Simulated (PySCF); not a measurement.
## NMR shielding calculation, with input and output: C5H6BNO3

System: C5H6BNO3, SMILES C=C[C@@H]1OB(O)O[C@@H]1C#N.
Method: GIAO PBE0/pcSseg-1 NMR shielding, non-relativistic, IEF-PCM tetrahydrofuran (PySCF 2.14.0).

The geometry comes from this level: GFN2-xTB. Figures and captions count atoms from 1; the log counts them from 0 in places.

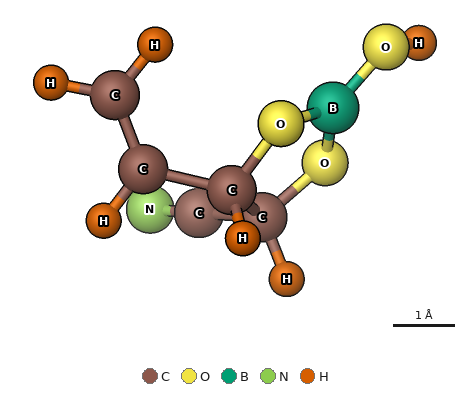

Fig. 1: The structure as given in the input (ball-and-stick view, seen at a tilt). Bond lengths as drawn: B–O 1.34 to 1.39 Å, C–C 1.32 to 1.58 Å, C–H 1.08 to 1.10 Å, C–N 1.14 Å, C–O 1.41 Å and H–O 0.96 Å.

### The input
```
{"job": {"xc": "PBE0", "basis": "pcSseg-1", "solvent": "tetrahydrofuran", "kind": "nmr", "pop": false}, "charge": 0, "multiplicity": 1}
C      1.797598    -0.603195     1.298538
C      1.505416    -0.638775     0.013321
C      0.592740     0.343894    -0.668860
O      0.213296     1.408192     0.172056
B     -1.144263     1.426283     0.312330
O     -1.795289     2.308655     1.075323
O     -1.765854     0.441423    -0.443282
C     -0.773001    -0.317071    -1.097395
C     -0.858160    -1.709919    -0.691894
N     -0.950452    -2.802215    -0.371320
H      2.452560    -1.327473     1.749121
H      1.392964     0.164347     1.936278
H      1.906267    -1.397095    -0.645229
H      1.097575     0.764067    -1.550263
H     -2.746563     2.207426     1.083494
H     -0.932435    -0.259599    -2.183631
```

The first line tells a small driver script what to run in PySCF; the rest is the geometry in Å.

Run on 1 CPU thread, shared host.

Command:
```bash
OMP_NUM_THREADS=1 python <driver script> task.json out
```

### What the program printed
```
coarse grid: 14560 points
cycle   1  E = -498.6250183438  dE =  1.831e+00  |g| = 1.028e+00  |ddm| = 3.788e+00
cycle   2  E = -498.3458802130  dE =  2.791e-01  |g| = 1.589e+00  |ddm| = 1.720e+00
cycle   3  E = -498.8037851170  dE = -4.579e-01  |g| = 2.672e-01  |ddm| = 1.184e+00
cycle   4  E = -498.8178016877  dE = -1.402e-02  |g| = 8.410e-02  |ddm| = 2.099e-01
cycle   5  E = -498.8191484086  dE = -1.347e-03  |g| = 1.814e-02  |ddm| = 6.220e-02
cycle   6  E = -498.8192203847  dE = -7.198e-05  |g| = 5.529e-03  |ddm| = 1.810e-02
cycle   7  E = -498.8192266064  dE = -6.222e-06  |g| = 1.763e-03  |ddm| = 4.621e-03
final grid: 144096 points
cycle   8  E = -498.9084625080  dE = -4.223e-05  |g| = 1.194e-02  |ddm| = 3.167e-02
cycle   9  E = -498.9084366862  dE =  2.582e-05  |g| = 1.694e-02  |ddm| = 1.863e-02
cycle  10  E = -498.9084889397  dE = -5.225e-05  |g| = 1.250e-03  |ddm| = 1.115e-02
cycle  11  E = -498.9084892752  dE = -3.354e-07  |g| = 3.580e-04  |ddm| = 1.039e-03
cycle  12  E = -498.9084892965  dE = -2.133e-08  |g| = 1.802e-04  |ddm| = 3.183e-04
cycle  13  E = -498.9084893028  dE = -6.336e-09  |g| = 6.611e-05  |ddm| = 1.469e-04
cycle  14  E = -498.9084893037  dE = -8.488e-10  |g| = 1.465e-05  |ddm| = 5.056e-05
```

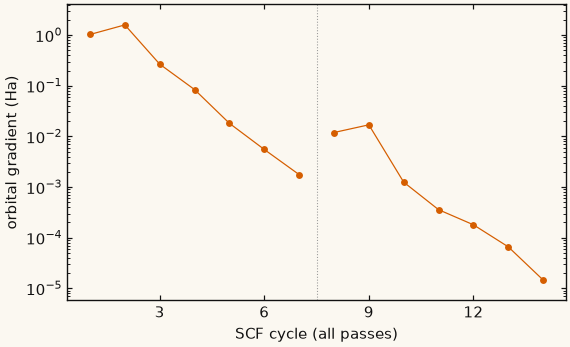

Fig. 2: Convergence of the self-consistent field: orbital gradient against the SCF cycle. The dotted line marks the change from a coarse to the final integration grid. The first 7 cycles use a coarse grid, the final grid takes over at cycle 8, and the field converges after 14 cycles in all.

```
converged SCF energy = -498.9084893037

GIAO shielding tensors (ppm)
atom      isotropic    diamagn.    paramagn.     s11        s22        s33       span
  0 C       64.250     254.899    -190.649    -52.575     63.970    181.355    233.929
  1 C       41.737     259.337    -217.600    -79.342     52.174    152.380    231.722
  2 C      105.725     246.352    -140.627     74.367     98.438    144.371     70.005
  3 O      236.658     395.748    -159.090    140.380    255.463    314.130    173.750
  4 B       78.310     199.998    -121.687     65.957     70.565     98.409     32.452
  5 O      264.899     385.888    -120.989    181.253    298.311    315.132    133.880
  6 O      232.347     395.707    -163.360    147.886    232.718    316.438    168.551
  7 C      115.828     248.806    -132.978     86.613    110.775    150.096     63.483
  8 C       62.579     262.608    -200.029    -56.263    -50.260    294.260    350.523
  9 N      -34.562     341.771    -376.333   -189.382   -178.065    263.760    453.143
 10 H       25.710      29.040      -3.329     23.043     25.047     29.041      5.999
 11 H       25.591      32.065      -6.474     22.259     23.918     30.596      8.337
 12 H       25.289      31.866      -6.577     23.416     25.179     27.273      3.856
 13 H       26.100      29.725      -3.625     22.713     24.221     31.367      8.654
 14 H       27.096      29.698      -2.602     19.570     23.047     38.671     19.101
 15 H       26.151      28.058      -1.907     22.767     24.698     30.989      8.222
```

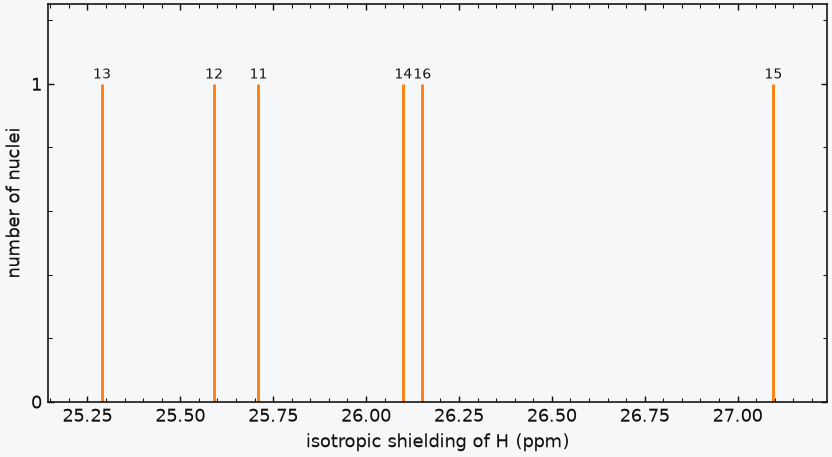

Fig. 3: Isotropic shieldings of the hydrogen nuclei in this fixed geometry, labelled by atom number; shielding grows to the right, so chemical shift grows to the left. The least shielded is H13 (25.3 ppm), the most shielded H15 (27.1 ppm).

### Summary

| quantity | value |
| --- | --- |
| outcome | converged |
| total energy | −498.908489 hartree |
| HOMO | −7.90 eV |
| LUMO | −0.18 eV |
| dipole moment | 3.22 D |
| isotropic shielding, C | 41.7 to 115.8 ppm |
| isotropic shielding, O | 232.3 to 264.9 ppm |
| isotropic shielding, B | 78.3 ppm |
| isotropic shielding, N | −34.6 ppm |
| isotropic shielding, H | 25.3 to 27.1 ppm |
| wall time | 29 s |
| peak memory | 1.1 GiB |

Hardware: one thread of Arm Neoverse V1. The machine was shared with other jobs.
